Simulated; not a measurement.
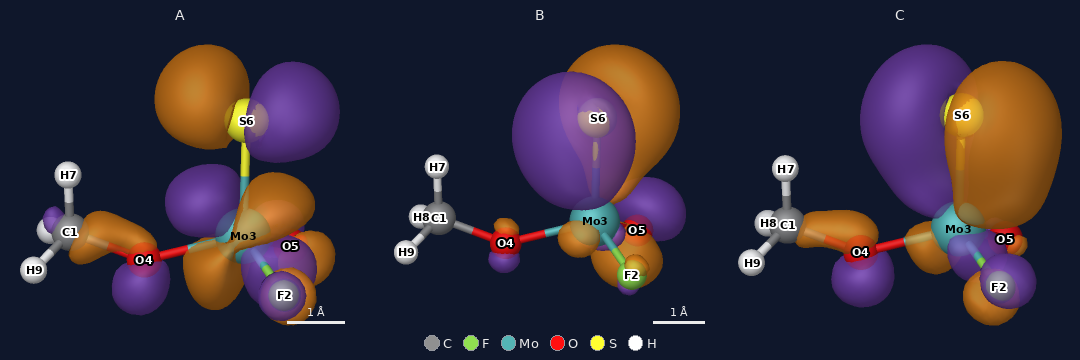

Figure. CH3FMoO2S. Three frontier orbitals at ±0.1 Å⁻³ᐟ² (orange and purple are the two phases), in no order.

Geometry: PBE0-D4/def2-SVP; core potentials replace the inner electrons of Mo.

Method: isolated molecule in a Gaussian basis; Kohn-Sham density functional theory, functional PBE0.

```yaml
atoms:
  - { symbol: C, position_ang: [-1.0601, 0.9496, 0.6703] }
  - { symbol: F, position_ang: [0.9031, -2.7557, -0.2026] }
  - { symbol: Mo, position_ang: [0.8939, -0.9834, -0.7158] }
  - { symbol: O, position_ang: [-0.5901, -0.1279, -0.0924] }
  - { symbol: O, position_ang: [0.9440, -0.8462, -2.3747] }
  - { symbol: S, position_ang: [2.5693, 0.0251, 0.0820] }
  - { symbol: H, position_ang: [-0.2330, 1.4085, 1.2369] }
  - { symbol: H, position_ang: [-1.5146, 1.7010, 0.0064] }
  - { symbol: H, position_ang: [-1.8240, 0.5826, 1.3728] }
```

### Which picture is the HOMO−1, the HOMO and the LUMO?

C is the HOMO−1 (−8.72 eV). It lies mainly on S6 (about 65 %) and Mo3 (about 20 %). B is the HOMO (−8.01 eV). Its weight (Hirshfeld) is mainly on S6 (about 70 %), O5 (about 15 %) and Mo3 (about 10 %); largely a lone pair of S6. A is the LUMO (−3.15 eV). By Hirshfeld shares it lies mainly on Mo3 (about 50 %) and S6 (about 30 %).

### What is the HOMO–LUMO gap?

4.86 eV between the orbital energies.

The run behind this (9 atoms in its input) took 6.9 s (wall time) on 2 threads of Arm Neoverse V2. Command: `dft run input.yaml --threads 2 --pin off --max-ram 5220MiB --events-out events.jsonl --progress --plain --runs-dir runs`. The host was shared, and the program was a development build.
